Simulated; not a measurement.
# In2O (model cell, started as cuprite): a soft mode frozen in

Aim: this structure of In2O (model cell, started as cuprite) is to be tested for unstable modes, and one is followed downhill.

Method: DFT PBEsol, scalar-relativistic, plane waves, PAW.

The structure was built from a prototype and need not be the compound's stable phase.

### Step 1. The structure

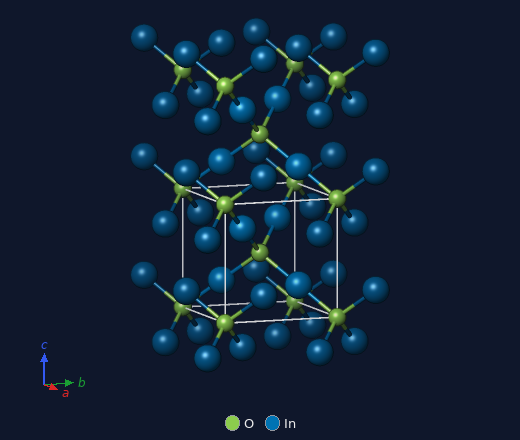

Start, viewed slightly off an axis; oxygen green, indium blue. 1×1×2 cells are drawn. Some periodic images of atoms are drawn too.

### Step 2. Response at finite wavevector

The cell comes from relaxations at this level that are not shown. Stability and thermal properties need the whole zone. Linear response on a 2×2×2 q mesh gives force constants as far as a supercell of that size would.

Contents of input.yaml:

```yaml
crystal:
  lattice:
    - [5.0239327562, 0.0, 0.0]
    - [0.0, 5.0239327562, 0.0]
    - [0.0, 0.0, 5.0239327562]
  atoms:
    - { symbol: O, position: [0.0, 0.0, 0.0] }
    - { symbol: O, position: [0.5, 0.5, 0.5] }
    - { symbol: In, position: [0.25, 0.25, 0.25] }
    - { symbol: In, position: [0.75, 0.75, 0.25] }
    - { symbol: In, position: [0.75, 0.25, 0.75] }
    - { symbol: In, position: [0.25, 0.75, 0.75] }
kpoints:
  mp_grid: { grid: [8, 8, 8] }
hamiltonian:
  xc: pbesol
scf:
  occupations: { method: methfessel_paxton, width: 0.2 }
output:
  eigenvalues: true
phonons:
  method: dfpt
  qmesh: [2, 2, 2]
  temperatures: { t_max: 1000, t_step: 50 }
  qpath:
    path:
      - [[0.0, 0.0, 0.0], [0.0, 0.5, 0.0], [0.5, 0.5, 0.0], [0.0, 0.0, 0.0], [0.5, 0.5, 0.5], [0.0, 0.5, 0.0]]
      - [[0.5, 0.5, 0.5], [0.5, 0.5, 0.0]]
    npoints: 10
```

Run with:

```
dft run input.yaml --threads 8 --pin off --max-ram 14336MiB --backend cpu --events-out ev --progress --plain --runs-dir out
```

Numbers of over 12 decimals in the logs are rounded to 6 here.

The program printed:

```text
Warning: phonons: the dynamical matrix that this run interpolates holds no multipole term above the dipole-dipole one, and a site of this crystal is no centre of inversion, so its interpolated transverse optical and acoustic branches and sound speeds can stay off near Gamma, and the density of states and the thermodynamics with them. What a run solves at a wave vector of phonons.qpoints, Gamma apart, where the deck admits one, is free of this, and under fd what a larger phonons.supercell samples
Engine: dft, x86_64-unknown-linux-gnu
Pseudopotentials: kind: paw
Pseudopotential: O, paw, valence charge 6, recommended cutoff 420 eV (normal), O.paw
Pseudopotential: In, paw, valence charge 13, recommended cutoff 420 eV (normal), In.paw
Functional definition: PBEsol
  exchange = pbesol_x
  correlation = pbesol_c
Crystal: 6 atoms, lattice volume = 126.804 Å³
Basis set: ecut = 420 eV, 2517 PW (Γ), exchange–correlation on 72×72×72 points (8 copies of the dense FFT grid, shifted against one another)
Bands: 39, of which v1, the nominal top of the filled ones, is band 32 counted from 1 (31 counted from 0)
Symmetry: 48 space group operations
k-points: 35 of 512
Non-local potential: O, projectors of the file, l = 0: 2, l = 1: 2, l = 2: 1
Non-local potential: In, projectors of the file, l = 0: 2, l = 1: 2, l = 2: 2, l = 3: 2
PAW form: soft (Blöchl's): semilocal exchange-correlation on the pseudo side does not see the compensation charge
PAW frozen core: O, regenerated for the run's functional, and the local potential with it (the file was generated under x = pbe(κ = 0.804, μ = 0.219515), c = pbe(β = 0.066725))
PAW frozen core: In, regenerated for the run's functional, and the local potential with it (the file was generated under x = pbe(κ = 0.804, μ = 0.219515), c = pbe(β = 0.066725))
PAW one-centre angular grid: O, 110 points (default); XC on 64 Gauss nodes
PAW one-centre angular grid: In, 590 points (default); XC on 64 Gauss nodes
Initial density: superposition of atomic densities (neutral atoms: chi_scale 0, normalization atom), corrected by the library's trained network
Initial wavefunctions: pseudopotential atomic-orbital guess
Functional: x = pbesol(κ = 0.804, μ = 0.123457), c = pbesol(β = 0.046)
SCF iter   1: F=—  HF=-23220.107093 eV  |F-HF|=—  |Δ(HF+E_count)|=         —  Δρ=1.05e-2  dr2=1.05e-1  ethr=1.77e-3  ⟨swp⟩=7.0  Hψ=5558  notcnv=0
preconditioner: auto → Kerker (q_TF=auto, 2.434 Å⁻¹)  [metal: Δε(μ)=0.031 eV  Ē_g=14.279 eV  σ=0.200 eV  W_gap=0.13  n_scr=26 (ndim 8)  ℏωp=26.4 eV  f_vac=0.000  D(μ)=2.59/eV (n_scr^D=18)]
SCF iter   2: F=—  HF=-23220.084540 eV  |F-HF|=—  |Δ(HF+E_count)|=   2.26e-2  S|Δr|=    0.00e0  Δρ=4.43e-3  dr2=1.99e-2  ethr=1.64e-4  ⟨swp⟩=2.0  Hψ=2751  notcnv=0
SCF iter   3: F=—  HF=-23220.081403 eV  |F-HF|=—  |Δ(HF+E_count)|=   3.14e-3  S|Δr|=    0.00e0  Δρ=1.16e-3  dr2=1.60e-3  ethr=3.11e-5  ⟨swp⟩=3.0  Hψ=2514  notcnv=0
SCF iter   4: F=—  HF=-23220.081311 eV  |F-HF|=—  |Δ(HF+E_count)|=   9.22e-5  S|Δr|=    0.00e0  Δρ=1.69e-4  dr2=3.99e-5  ethr=2.49e-6  ⟨swp⟩=1.2  Hψ=1497  notcnv=0
SCF iter   5: F=—  HF=-23220.081315 eV  |F-HF|=—  |Δ(HF+E_count)|=   4.47e-6  S|Δr|=    0.00e0  Δρ=3.74e-5  dr2=1.62e-6  ethr=6.24e-8  ⟨swp⟩=2.1  Hψ=2446  notcnv=0
SCF iter   6: F=—  HF=-23220.081315 eV  |F-HF|=—  |Δ(HF+E_count)|=   1.66e-7  S|Δr|=    0.00e0  Δρ=9.71e-6  dr2=1.73e-7  ethr=2.53e-9  ⟨swp⟩=2.5  Hψ=2437  notcnv=0
SCF iter   7: F=—  HF=-23220.081315 eV  |F-HF|=—  |Δ(HF+E_count)|=   3.94e-8  S|Δr|=    0.00e0  Δρ=2.79e-6  dr2=1.17e-8  ethr=2.70e-10  ⟨swp⟩=2.5  Hψ=2160  notcnv=0
SCF iter   8: F=—  HF=-23220.081315 eV  |F-HF|=—  |Δ(HF+E_count)|=  8.73e-10  S|Δr|=    0.00e0  Δρ=7.53e-7  dr2=9.22e-10  ethr=1.83e-11  ⟨swp⟩=2.3  Hψ=2345  notcnv=0
SCF iter   9: F=—  HF=-23220.081315 eV  |F-HF|=—  |Δ(HF+E_count)|=  1.42e-10  S|Δr|=    0.00e0  Δρ=1.36e-7  dr2=3.12e-11  ethr=1.44e-12  ⟨swp⟩=2.1  Hψ=2338  notcnv=0
SCF iter  10: F=-23220.081315 eV  HF=-23220.081315 eV  |F-HF|=3.64e-12  |Δ(HF+E_count)|=  3.64e-12  S|Δr|=    0.00e0  Δρ=3.52e-8  dr2=2.80e-12  ethr=1.00e-12  ⟨swp⟩=9.7  Hψ=6128  notcnv=0
SCF 1 converged in 10 iterations: F = -23220.081315 eV  dr2 = 2.80e-12
  greatest PAW one-centre occupation: 0.986 electrons in one spin orbital (limit 2), on the In atom at site 2 (counted from 0), in its partial waves of l = 2
Initial density: read from a saved state, or passed on in memory by an earlier SCF of this step, an earlier step, the calling program or the single point that the run made first
iter 1 solved again at ethr=1.68e-8 eV; its pass at ethr=3.10e-3 eV (dr2=1.07e-5 eV) is discarded
SCF iter   1: F=—  HF=-23220.081312 eV  |F-HF|=—  |Δ(HF+E_count)|=         —  Δρ=2.28e-7  dr2=3.72e-11  ethr=1.68e-8  ⟨swp⟩=3.5  Hψ=9546  notcnv=0
eigensolver tolerance schedule: the retry pair's looser diagonalisation over-reported the residual by 288201.45 of it (diagonalisation noise at an unbounded share of the residual, at the tolerance the schedule requests for it); recorded, not acted on — ethr = c·dr2/N_el stays at c = 1.0e-1
preconditioner: auto → Kerker (q_TF=auto, 2.434 Å⁻¹)  [metal: Δε(μ)=0.078 eV  Ē_g=14.386 eV  σ=0.200 eV  W_gap=0.32  n_scr=26 (ndim 8)  ℏωp=26.4 eV  f_vac=0.000  D(μ)=2.52/eV (n_scr^D=18)]
SCF iter   2: F=—  HF=-23220.081315 eV  |F-HF|=—  |Δ(HF+E_count)|=   3.46e-6  S|Δr|=    0.00e0  Δρ=1.49e-7  dr2=2.04e-11  ethr=1.00e-12  ⟨swp⟩=3.1  Hψ=3440  notcnv=0
SCF iter   3: F=-23220.081315 eV  HF=-23220.081315 eV  |F-HF|=1.09e-11  |Δ(HF+E_count)|=    0.00e0  S|Δr|=    0.00e0  Δρ=9.40e-8  dr2=8.66e-12  ethr=1.00e-12  ⟨swp⟩=4.1  Hψ=3981  notcnv=0
SCF 2 converged in 3 iterations: F = -23220.081315 eV  dr2 = 8.66e-12
phonons: the bands overlap, so this run is a metal and interpolates without the dipole-dipole term. If the crystal is really an insulator or semiconductor, its LO-TO splitting is missing
NSCF: frozen V_eff on 35 k-points
NSCF: frozen V_eff on 150 k-points
DFPT response loops at q = (0, 0, 0) (fractional): preconditioner auto → Kerker (q_TF=auto, 2.434 Å⁻¹) (partly filled bands, converged f_vac=0.000); β = 1.00, the filter's whole step (`scf.mixing.beta` (0.50) is not read by the response loops under this deck's `scf.mixing.preconditioner`; to damp them name `kerker` or `kerker_dos`, under which they read `scf.mixing.beta`, and type it under 1.00, their step now; both keys bind the ground state too); Broyden in place of MSR1
NSCF: frozen V_eff on 520 k-points
DFPT response loops at q = (0, 0, -0.5) (fractional): mixed as the last ones told, above
NSCF: frozen V_eff on 520 k-points
DFPT response loops at q = (0, -0.5, -0.5) (fractional): mixed as the last ones told, above
NSCF: frozen V_eff on 300 k-points
DFPT response loops at q = (-0.5, -0.5, -0.5) (fractional): mixed as the last ones told, above
SCF converged after 10 iterations
Stability not checked: this state was not tested for a lower state beside it, because cold or Methfessel-Paxton smearing, or corrected tetrahedra, fill the levels in a way that the test cannot read (fill_not_monotonic; see scf.lower_state_search)
Free energy (F): -23220.081315 eV
Harris-Foulkes:  -23220.081315 eV  (|F-HF|=3.64e-12)
Internal energy: -23220.089060 eV  (E = F + TS)
E sigma→0 (E₀):  -23220.083252 eV
Entropy (-TS):   0.007744 eV (1.291 meV/atom)
Fermi energy:    8.846321 eV
--- Per-component energies (eV) ---
  E_band       = -163.598250
  E_kinetic    = 1318.491186
  E_local      = -5409.655601  (includes V_loc(G=0)·N_el)
  E_nonlocal   = 1574.548197
  E_hartree    = 2109.865780
  E_xc         = -995.265216
  E_vxc        = -580.900799  (∫ρ·V_xc dr)
  E_paw        = -16643.297020  (= ΣΔE_a)
  E_vpaw       = -1285.817587  (= ΣTr[D̂ρ^β])
  E_aug_tail   = 0.004834  (compensation charges beyond the density's cutoff)
  E_ewald      = -5175.795405
  E_core_change = 1.014186  (= ΣΔE_core)
  E_smearing   = 0.007744  (= −TS)
  E_closure    = -0.000000  (closes the sum)
  Σ components = -23220.081315   (vs F -23220.081315, Δ=0.00e0)
--- Band table (eV; the first three rows and the last of 35) ---
  k-point 0: bands = [... 28 lower, 3.9810, 7.0398, 7.0398, 10.2000, 10.2000, 10.2000, 12.3530, 12.3530, ... 3 higher]
  k-point 1: bands = [... 28 lower, 4.2981, 7.1549, 7.2714, 10.0001, 10.1113, 10.1113, 11.7973, 12.2075, ... 3 higher]
  k-point 2: bands = [... 28 lower, 4.9540, 7.4958, 7.5365, 9.9080, 9.9080, 9.9297, 10.7599, 11.9247, ... 3 higher]
  k-point 34: bands = [... 28 lower, 8.0979, 8.1364, 8.1364, 8.1364, 8.5423, 8.5423, 8.5423, 10.9316, ... 3 higher]
--- Phonons (Γ-DFPT): 2 representative perturbations + reference (Σ response iterations 7) ---
  ASR residual: 1.409e-5 → 0.000e0 eV/Å²; symmetrization residual: 3.128e-6 eV/Å²
  ASR residual per site (eV/Å²): 1.41e-5 1.41e-5 4.28e-6 4.28e-6 4.28e-6 4.28e-6
  Γ frequencies (cm⁻¹): -86.65 -86.65 -86.65 -80.65 -80.65 -80.65 -79.78 -79.78 0.00 0.00 0.00 179.08 179.08 179.08 215.06 314.06 314.06 314.06
--- Phonons (arbitrary-q DFPT): 4 irreducible q on the 2×2×2 mesh ---
  q = [0.0000, 0.0000, 0.0000] (star 1, of the zone-centre solve; hermiticity 1.27e-6, symmetrization 1.03e-12): -86.65 -86.65 -86.65 -80.65 -80.65 -80.65 -79.78 -79.78 -0.00 -0.00 0.00 179.08 179.08 179.08 215.06 314.06 314.06 314.06
  q = [0.0000, 0.0000, -0.5000] (star 3, 4 solved perturbations in 610 linear systems a pass and spin channel, the states on 260 of 512 k-point pairs; hermiticity 1.16e-6, symmetrization 2.01e-12): -208.70 -208.70 -91.73 -91.73 -80.63 -80.63 -60.82 -60.82 -40.59 -40.59 -32.16 -32.16 117.75 117.75 243.43 243.43 330.01 330.01
  q = [0.0000, -0.5000, -0.5000] (star 3, 4 solved perturbations in 610 linear systems a pass and spin channel, the states on 260 of 512 k-point pairs; hermiticity 1.50e-6, symmetrization 8.38e-13): -152.35 -152.35 -135.16 -135.16 -78.60 -78.60 -67.33 -67.33 41.00 41.00 53.74 53.74 54.80 54.80 218.48 218.48 346.01 346.01
  q = [-0.5000, -0.5000, -0.5000] (star 1, 2 solved perturbations in 225 linear systems a pass and spin channel, the states on 150 of 512 k-point pairs; hermiticity 9.41e-7, symmetrization 3.57e-12): -92.96 -92.96 -92.96 -82.87 -82.87 -82.87 -42.99 -42.99 61.33 61.33 61.33 175.89 175.89 175.89 222.17 347.50 347.50 347.50
  sum rule: each row above includes the acoustic sum rule's correction from the zone centre's row sums; it moved no ω² by more than (0.49 cm⁻¹)²
  mesh force constants: q→R imaginary residual 2.68e-17; ASR residual 1.409e-5 → 0.000e0 eV/Å²; symmetrization residual 7.994e-15 eV/Å²
  interpolated dispersion: 62 rows × 18 modes
  density of states and harmonic sums: on the 12×12×12 q-mesh, interpolated from the force constants of a 2×2×2 supercell (no non-analytic term)
  largest difference from the sums on the solved wave vectors: F 1.57e-1 eV, S 1.86e-4 and C_V 4.14e-5 eV/K
  zero-point energy: 0.091846 eV/cell   skipped modes (ω ≤ 0): 800, of them read as no rigid motion or as one in doubt: 797 (9.542e0 modes/cell left out, lowest -208.70 cm⁻¹)   left out of the sums: 5.30e-1 of the cell's modes: C_V's classical limit lies that fraction below 3 k_B per atom; for a crystal, a wire or a layer, F and S can be off by more, and a phonons.interpolated_qmesh denser along its periods is the remedy for the sampling
```

Elapsed: 2.2 min, on 8 threads of Intel Xeon Platinum 8488C (Sapphire Rapids), shared host; peak memory 3.5 GiB; 15 min of CPU time.

This step gave:

* volume per atom: 21.13 Å³
* gap on the k-mesh: 0 eV
* sum-rule residual before enforcement: 1.41e-5 eV/Å²
* lowest frequency on the path: -208.7 cm⁻¹
* point group: m-3m
* highest frequency on the path or at a solved wavevector: 348.1 cm⁻¹
* highest optical mode at the zone centre (no LO-TO term): 314.1 cm⁻¹
* lowest optical zone-centre mode: -86.65 cm⁻¹
* lowest mode on the q mesh (acoustic modes at Γ apart): -208.7 cm⁻¹

Frequencies (cm⁻¹) solved at each irreducible wavevector; negative means imaginary. Frequencies by wavevector, by row:

| q in reciprocal lattice units | star | mode 1 | mode 2 | mode 3 | mode 4 | mode 16 | mode 17 | mode 18 |
| --- | --- | --- | --- | --- | --- | --- | --- | --- |
| 0 0 0 | 1 | -86.7 | -86.7 | -86.7 | -80.7 | 314.1 | 314.1 | 314.1 |
| 0 0 -0.5 | 3 | -208.7 | -208.7 | -91.7 | -91.7 | 243.4 | 330 | 330 |
| 0 -0.5 -0.5 | 3 | -152.3 | -152.3 | -135.2 | -135.2 | 218.5 | 346 | 346 |
| -0.5 -0.5 -0.5 | 1 | -93 | -93 | -93 | -82.9 | 347.5 | 347.5 | 347.5 |

Interpolated from a 2×2×2 q mesh. Phonon branches along the path, in cm⁻¹:

```csv
point,branch 1,branch 2,branch 3,branch 4,branch 15,branch 16,branch 17,branch 18
Γ,-87,-87,-87,-81,215,314,314,314
X,-209,-209,-92,-92,243,243,330,330
M,-152,-152,-135,-135,218,218,346,346
Γ,-87,-87,-87,-81,215,314,314,314
R,-93,-93,-93,-83,222,348,348,348
X,-209,-209,-92,-92,243,243,330,330
jump to R,-93,-93,-93,-83,222,348,348,348
M,-152,-152,-135,-135,218,218,346,346
```

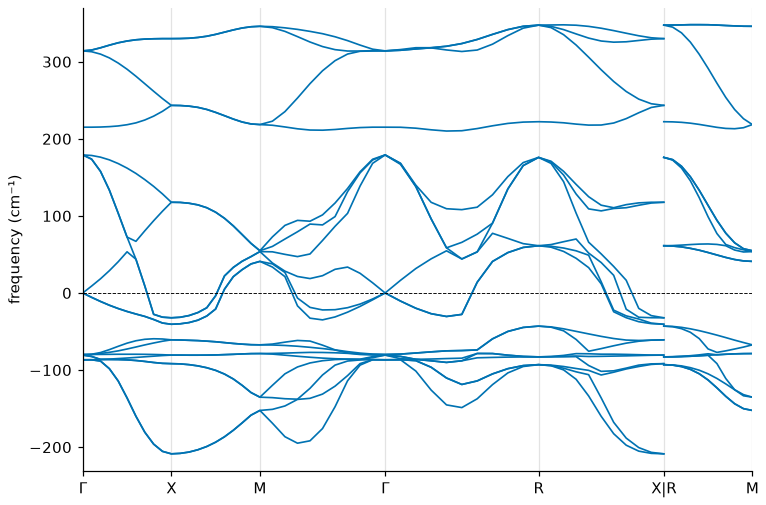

Phonon branches along the path.

Symmetry leaves 4 wavevectors to solve. The lowest mode among them, the acoustic zeros apart, lies at q = (0, 0, -0.5) and is imaginary, 208.7i cm⁻¹, so the energy falls along it.

### Step 3. The mode frozen in, largest atomic shift 0 Å

The mode followed lies at q = (0, 0, -0.5) with frequency 208.7i cm⁻¹ and is 2-fold degenerate, the softest among the wavevectors solved. At small amplitude the distorted cell has space group no. 91 by a symmetry search on the positions. The undistorted cell that holds it gives the zero of energy on the same k mesh.

System of this step: In2O (model cell, started as cuprite). Symmetry: Pn-3m, No. 224, cubic system. Conventional cell: a = 5.024 Å, b = 5.024 Å, c = 5.024 Å, α = 90.00°, β = 90.00°, γ = 90.00°. Nearest to O lie 4 In at 2.18 Å. Nearest to In lie 2 O at 2.18 Å. Farther neighbours and most contacts between anions are not listed.

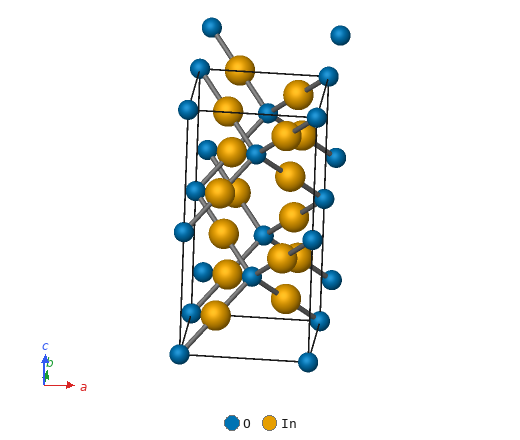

The cell of this step (oxygen blue, indium orange). Bonds to atoms that aren't drawn are left out. 1×2×1 cells are drawn. Some periodic images of atoms are drawn too.

Contents of input.yaml:

```yaml
crystal:
  lattice:
    - [5.0239327562, 0.0, 0.0]
    - [0.0, 5.0239327562, 0.0]
    - [0.0, 0.0, 10.0478655124]
  atoms:
    - { symbol: O, position: [0.0, 0.0, 0.0] }
    - { symbol: O, position: [0.0, 0.0, 0.5] }
    - { symbol: O, position: [0.5, 0.5, 0.25] }
    - { symbol: O, position: [0.5, 0.5, 0.75] }
    - { symbol: In, position: [0.25, 0.25, 0.125] }
    - { symbol: In, position: [0.25, 0.25, 0.625] }
    - { symbol: In, position: [0.75, 0.75, 0.125] }
    - { symbol: In, position: [0.75, 0.75, 0.625] }
    - { symbol: In, position: [0.75, 0.25, 0.375] }
    - { symbol: In, position: [0.75, 0.25, 0.875] }
    - { symbol: In, position: [0.25, 0.75, 0.375] }
    - { symbol: In, position: [0.25, 0.75, 0.875] }
kpoints:
  mp_grid: { grid: [8, 8, 4] }
hamiltonian:
  xc: pbesol
scf:
  occupations: { method: methfessel_paxton, width: 0.2 }
output:
  forces: true
  stress: true
  eigenvalues: true
```

The program printed:

```text
[...]
Crystal: 12 atoms, lattice volume = 253.607 Å³
Basis set: ecut = 420 eV, 5013 PW (Γ), exchange–correlation on 72×72×144 points (8 copies of the dense FFT grid, shifted against one another)
Bands: 77, of which v1, the nominal top of the filled ones, is band 64 counted from 1 (63 counted from 0)
Symmetry: 32 space group operations
[...]
k-points: 45 of 256
[...]
k-point 0: bands = [... 60 lower, 7.0398, 8.8007, 8.8007, 9.6450, 9.6450, 10.2000, 10.2000, 10.2000, ... 9 higher]
  k-point 1: bands = [... 60 lower, 7.2714, 8.0507, 9.7192, 9.7193, 9.7193, 10.0001, 10.1114, 10.1114, ... 9 higher]
  k-point 2: bands = [... 60 lower, 7.5365, 7.5365, 9.9081, 9.9081, 9.9081, 9.9081, 9.9298, 9.9298, ... 9 higher]
  k-point 44: bands = [... 60 lower, 8.3943, 8.3943, 8.3943, 8.3943, 8.8213, 8.8213, 8.8213, 8.8213, ... 9 higher]
[key lines of the parts left out:]
SCF converged after 7 iterations
Free energy (F): -46440.162631 eV
Fermi energy:    8.846346 eV
P = ⅓ Tr σ = -0.0019 GPa (-0.019 kbar)
```

The job ended after 4.1 s (8 threads; peak memory 1.6 GiB; 31 s of CPU time).

Numbers from this step:

| Property | Result |
| --- | --- |
| pressure | -0.001851 GPa |
| energy from the undistorted cell | 0 meV/atom |

The run ends at a pressure of 0.00 GPa.

### Step 4. The mode frozen in, largest atomic shift 0.22 Å

The atoms are moved along the unstable eigenvector, the largest shift by 0.22 Å, with the cell fixed.

Contents of input.yaml:

```yaml
crystal:
  lattice:
    - [5.0239327562, 0.0, 0.0]
    - [0.0, 5.0239327562, 0.0]
    - [0.0, 0.0, 10.0478655124]
  atoms:
    - { symbol: O, position: [0.0, 0.043790395, 0.0] }
    - { symbol: O, position: [0.0, -0.043790395, 0.5] }
    - { symbol: O, position: [0.456209605, 0.5, 0.25] }
    - { symbol: O, position: [0.543790395, 0.5, 0.75] }
    - { symbol: In, position: [0.2516277097, 0.2483722903, 0.125] }
    - { symbol: In, position: [0.2483722903, 0.2516277097, 0.625] }
    - { symbol: In, position: [0.7516277097, 0.7483722903, 0.125] }
    - { symbol: In, position: [0.7483722903, 0.7516277097, 0.625] }
    - { symbol: In, position: [0.7516277097, 0.2516277097, 0.375] }
    - { symbol: In, position: [0.7483722903, 0.2483722903, 0.875] }
    - { symbol: In, position: [0.2516277097, 0.7516277097, 0.375] }
    - { symbol: In, position: [0.2483722903, 0.7483722903, 0.875] }
kpoints:
  mp_grid: { grid: [8, 8, 4] }
hamiltonian:
  xc: pbesol
scf:
  occupations: { method: methfessel_paxton, width: 0.2 }
output:
  forces: true
  stress: true
  eigenvalues: true
```

The program printed:

```text
[...]
Crystal: 12 atoms, lattice volume = 253.607 Å³
Basis set: ecut = 420 eV, 5013 PW (Γ), exchange–correlation on 72×72×144 points (8 copies of the dense FFT grid, shifted against one another)
Bands: 77, of which v1, the nominal top of the filled ones, is band 64 counted from 1 (63 counted from 0)
Symmetry: 8 space group operations
[...]
k-point 0: bands = [... 60 lower, 7.0854, 8.7650, 8.7650, 9.1305, 9.6540, 10.2567, 10.2567, 10.8172, ... 9 higher]
  k-point 1: bands = [... 60 lower, 7.2664, 8.0284, 9.2115, 9.6257, 9.7263, 10.1263, 10.2345, 10.6053, ... 9 higher]
  k-point 2: bands = [... 60 lower, 7.4779, 7.4779, 9.5698, 9.5698, 9.9127, 9.9127, 10.3787, 10.3787, ... 9 higher]
  k-point 44: bands = [... 60 lower, 8.2847, 8.2847, 8.3912, 8.3912, 8.7810, 8.7810, 9.0575, 9.0575, ... 9 higher]
[key lines of the parts left out:]
SCF converged after 8 iterations
Free energy (F): -46440.290193 eV
Fermi energy:    8.885718 eV
P = ⅓ Tr σ = 1.2948 GPa (12.948 kbar)
```

The job ended after 6.2 s (8 threads; peak memory 1.4 GiB; 47 s of CPU time).

Numbers from this step:

```
pressure                         : 1.295 GPa
energy from the undistorted cell : -10.35 meV/atom
```

The energy, extrapolated to zero smearing, is -10.35 meV/atom against the undistorted cell.

The run ends at a pressure of 1.29 GPa, with forces up to 0.37 eV/Å.

(Part 1 of 2 ends here.)

[Logs are printed without paths, hosts, clocks, repeated set-up lines and the standing remarks that a program may print on its own settings, such as how far it seeks lower states.]

[Hosts, paths, dates, database ids (printed as entryN), source tags and the programs' standing remarks are cut or masked in the printed files.]
